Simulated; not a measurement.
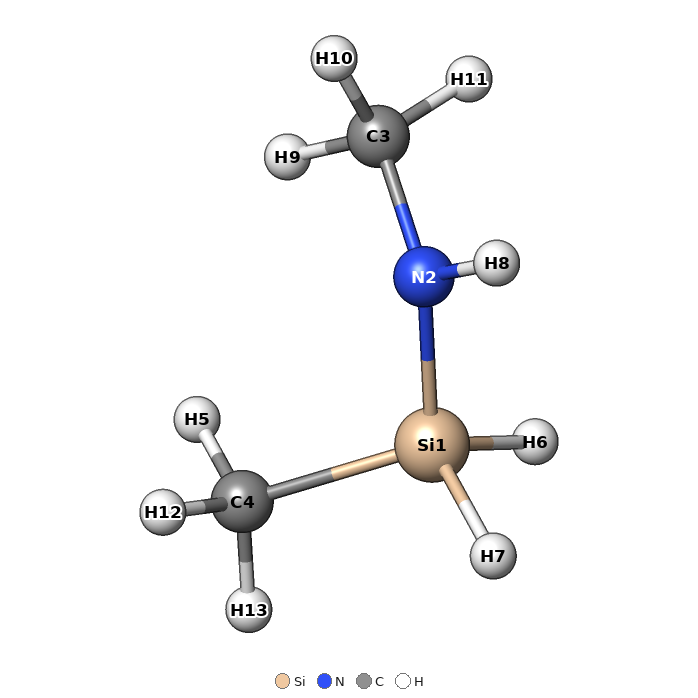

Harmonic vibrations computed with RKS PBE0-D4/def2-TZVP at a stationary point of the same level.

**How many imaginary frequencies does it have?**

A minimum: no imaginary frequency, and the lowest mode lies at 77 cm⁻¹.

**How many vibrational modes are there, and where do they lie?**

33 modes: 77, 115, 156, 201, 299, 430, 504, 672, 708, 746, 797, 876, 934, 958, 1103, 1144, 1157, 1274, 1409, 1445, 1450, 1462, 1487, 1514, 2150, 2210, 2998, 3049, 3067, 3106, 3129, 3141, 3628 cm⁻¹.

A run of the PBE0-D4/def2-TZVP vibrational analysis behind this (13 atoms in its input) took 2.1 min of wall time on 4 threads of Arm Neoverse V2. The host was shared with other jobs. The program was a development build.
